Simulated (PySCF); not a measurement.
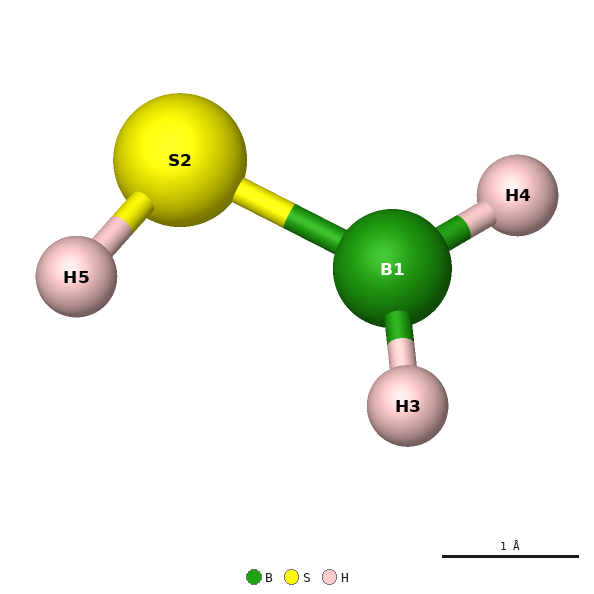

The view is orthographic, and the bar gives the scale. The geometry was computed by an optimisation with PBE0-D4/def2-TZVP. No frequency run is at hand to confirm it as a minimum.

Write Cartesian coordinates in Å in the frame of the picture: x to the right, y up, z towards the viewer, origin at the mean of the atomic positions.

```xyz
5
BH3S
B    0.57  -0.05  -0.08
S   -0.99   0.75  -0.27
H    0.68  -1.07   0.53
H    1.49   0.49  -0.61
H   -1.76  -0.11   0.43
```

The PBE0-D4/def2-TZVP relaxation behind this (5 atoms in its input) needed 17 s of wall time on 4 threads of Arm Neoverse V2. The host was shared with other jobs, which can slow a run.
